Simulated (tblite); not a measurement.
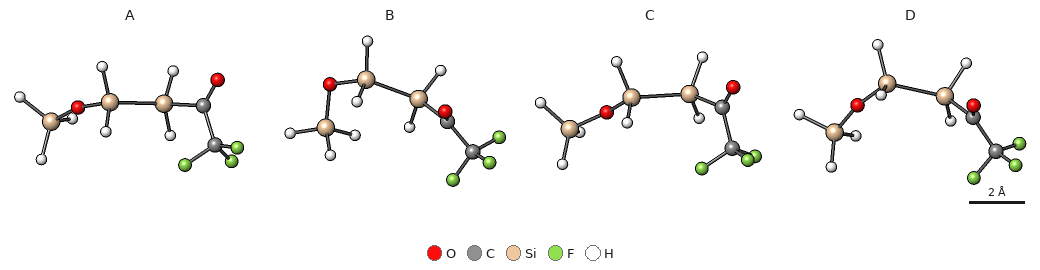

4 geometries from one relaxation of C$_{2}$H$_{7}$F$_{3}$O$_{2}$Si$_{3}$, in shuffled order. Style: ball-and-stick. Shown at a tilt.

Level of theory: tblite, GFN2-xTB geometry optimisation, gas phase. 

Put them in the order of the run, from the start to the converged end.

B, D, C, A. They are steps 0, 72, 123, 223, at +31.1 kcal/mol, +1.42 kcal/mol, +0.51 kcal/mol relative to the last. The largest move after the best rigid fit is that of an O atom, 1.86 Å. By element the largest moves are O 1.86 Å, H 1.57 Å, F 1.49 Å, Si 0.87 Å, C 0.84 Å. Among the contacts that change: Si–Si 2.857 → 3.219 Å, Si–Si 2.208 → 2.320 Å, O–Si 1.713 → 1.616 Å, C–F 1.397 → 1.332 Å. Among the angles between lasting bonds that change: Si–O–Si 113.0° → 166.2°, Si–Si–H 106.5° → 117.5°, C–C–F 106.0° → 115.6°. Groups turn about C–Si by about 60°, Si–Si by about 20°. Over 223 geometry steps the energy falls by 31.1 kcal/mol. Cost: 3.9 s on 1 thread of Arm Neoverse N1 (shared host).
